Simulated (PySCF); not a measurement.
# Run report: C₂H₈AlNO, NMR shielding calculation

C₂H₈AlNO, SMILES C[NH][AlH][O]C, computed with GIAO PBE0/pcSseg-1 NMR shielding, non-relativistic, gas phase (PySCF 2.14.0).

The geometry comes from this level: GFN2-xTB. Figures and captions count atoms from 1; the log counts them from 0 in places.

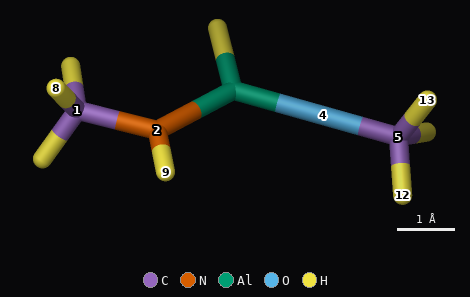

*The structure as given in the input (stick view, seen at a tilt; atoms are numbered from 1 in the order of the input). Sticks mark near contacts.*

Bond lengths as drawn: Al–H 1.51 Å, Al–N 1.79 Å, Al–O 1.65 Å, C–H 1.09 to 1.10 Å, C–N 1.46 Å, C–O 1.40 Å and H–N 1.02 Å.

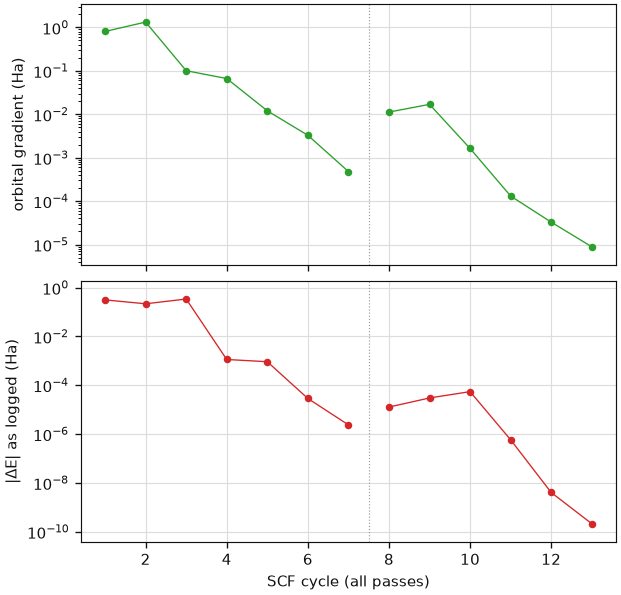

*Convergence of the self-consistent field: orbital gradient and size of the energy change against the SCF cycle. The dotted line marks the change from a coarse to the final integration grid.*

The first 7 cycles use a coarse grid, the final grid takes over at cycle 8, and the field converges after 13 cycles in all.

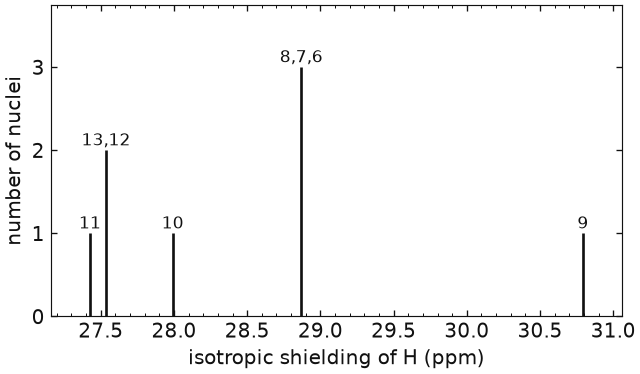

*Isotropic shieldings of the hydrogen nuclei in this fixed geometry, labelled by atom number; shielding grows to the right, so chemical shift grows to the left.*

The least shielded is H11 (27.4 ppm), the most shielded H9 (30.8 ppm).

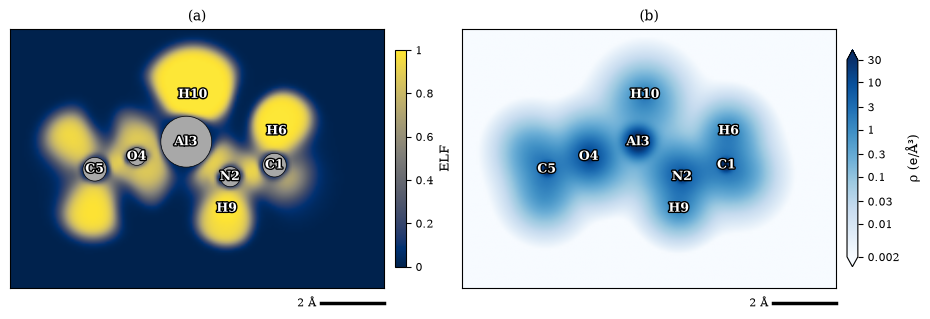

*(a) electron localisation function; (b) total electron density on the plane of atoms Al3, N2 and H9. Grey discs, where drawn, cover atomic cores.*

The section cuts through C, N, Al, O and H sites. C–N (1.46 Å): ρ is about 1.9 e/Å³ halfway; the ELF peaks at about 0.90 between the atoms (localised, shared-pair bonding). Al–N (1.79 Å): ρ at the midpoint is about 0.82 e/Å³; the ELF peaks at about 0.90 in the valence shell of N, 0.7 Å from its nucleus, and is about 0.65 at the midpoint.

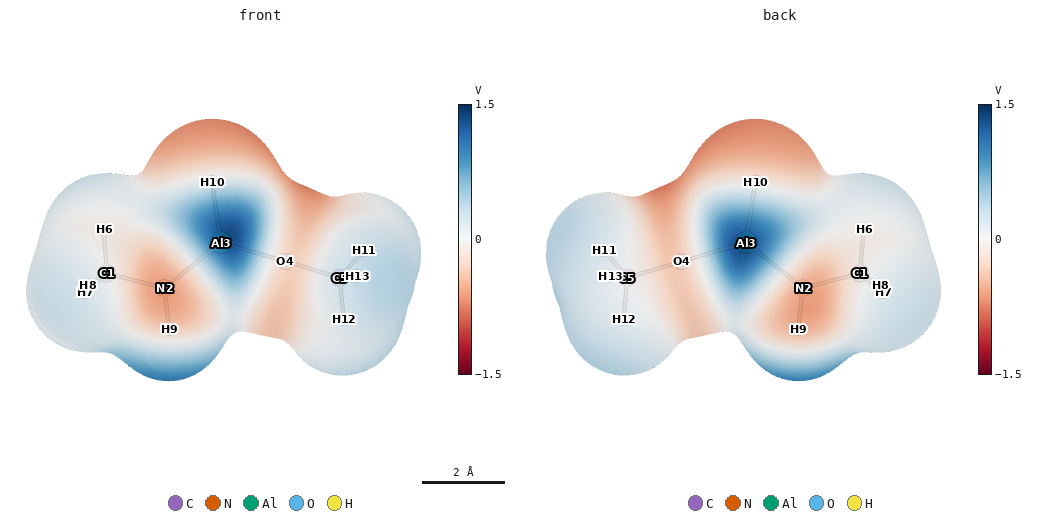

*The molecular electrostatic potential painted on the density surface at 0.001 e/bohr³, seen face on and from behind; red is negative and blue positive.*

Its dipole moment is 1.31 D.

The input that produced these results follows, with the program's output.

**Input**
```
{"job": {"kind": "nmr", "xc": "PBE0", "basis": "pcSseg-1"}, "charge": 0, "multiplicity": 1}
C     -2.673248    -0.387210    -0.487652
N     -1.221802    -0.494817    -0.518110
Al    -0.053078     0.510156     0.389877
O      1.583458     0.346765     0.313542
C      2.971415     0.204707     0.248678
H     -2.946122     0.428615     0.181170
H     -3.083474    -0.168513    -1.478945
H     -3.140655    -1.305596    -0.117093
H     -0.931448    -1.242300    -1.141412
H     -0.543123     1.607013     1.312380
H      3.451062     1.179981     0.360753
H      3.263866    -0.223795    -0.713110
H      3.318759    -0.454520     1.048451
```

The first line tells a small driver script what to run in PySCF; the rest is the geometry in Å.

Run as:
```bash
OMP_NUM_THREADS=1 python <driver script> task.json out
```

**Log**
```
coarse grid: 10904 points
cycle   1  E = -452.9324726512  dE =  3.124e-01  |g| = 8.072e-01  |ddm| = 3.051e+00
cycle   2  E = -452.7157217258  dE =  2.168e-01  |g| = 1.326e+00  |ddm| = 1.484e+00
cycle   3  E = -453.0554893609  dE = -3.398e-01  |g| = 1.007e-01  |ddm| = 1.033e+00
cycle   4  E = -453.0566190094  dE = -1.130e-03  |g| = 6.642e-02  |ddm| = 1.013e-01
cycle   5  E = -453.0575345281  dE = -9.155e-04  |g| = 1.201e-02  |ddm| = 4.800e-02
cycle   6  E = -453.0575630449  dE = -2.852e-05  |g| = 3.280e-03  |ddm| = 9.350e-03
cycle   7  E = -453.0575654058  dE = -2.361e-06  |g| = 4.801e-04  |ddm| = 2.174e-03
final grid: 99488 points
cycle   8  E = -453.0946136449  dE = -1.268e-05  |g| = 1.124e-02  |ddm| = 1.643e-02
cycle   9  E = -453.0945837229  dE =  2.992e-05  |g| = 1.689e-02  |ddm| = 1.584e-02
cycle  10  E = -453.0946380940  dE = -5.437e-05  |g| = 1.629e-03  |ddm| = 1.017e-02
cycle  11  E = -453.0946386711  dE = -5.771e-07  |g| = 1.309e-04  |ddm| = 1.131e-03
cycle  12  E = -453.0946386751  dE = -3.997e-09  |g| = 3.279e-05  |ddm| = 1.579e-04
cycle  13  E = -453.0946386753  dE = -2.105e-10  |g| = 8.896e-06  |ddm| = 3.790e-05
converged SCF energy = -453.0946386753

GIAO shielding tensors (ppm)
atom      isotropic    diamagn.    paramagn.     s11        s22        s33       span
  0 C      155.570     239.680     -84.110    128.165    153.948    184.597     56.432
  1 N      223.488     324.853    -101.365    175.675    223.021    271.768     96.094
  2 Al     441.712     799.253    -357.541    397.094    430.912    497.131    100.036
  3 O      320.107     403.565     -83.458    270.978    335.244    354.098     83.120
  4 C      130.585     239.204    -108.619    102.603    104.820    184.332     81.729
  5 H       28.880      28.462       0.417     24.818     27.800     34.022      9.204
  6 H       28.868      27.006       1.861     23.451     27.029     36.123     12.672
  7 H       28.861      27.062       1.798     23.423     27.021     36.138     12.715
  8 H       30.793      34.597      -3.805     22.608     29.888     39.883     17.275
  9 H       27.991      31.366      -3.375     24.125     26.360     33.488      9.363
 10 H       27.426      27.318       0.108     23.176     25.174     33.928     10.752
 11 H       27.546      28.526      -0.980     23.044     25.490     34.103     11.058
 12 H       27.526      27.863      -0.338     23.165     25.289     34.123     10.957
```

**Results in brief**

| quantity | value |
| --- | --- |
| outcome | converged |
| total energy | −453.094639 hartree |
| HOMO | −6.48 eV |
| LUMO | 0.37 eV |
| dipole moment | 1.31 D |
| isotropic shielding, C | 130.6 to 155.6 ppm |
| isotropic shielding, N | 223.5 ppm |
| isotropic shielding, Al | 441.7 ppm |
| isotropic shielding, O | 320.1 ppm |
| isotropic shielding, H | 27.4 to 30.8 ppm |
| hardware | 1 CPU thread, shared host |
| wall time | 22 s |
| peak memory | 0.62 GiB |

Hardware: one thread of Intel Xeon at 2.7 GHz. The machine was shared with other jobs.
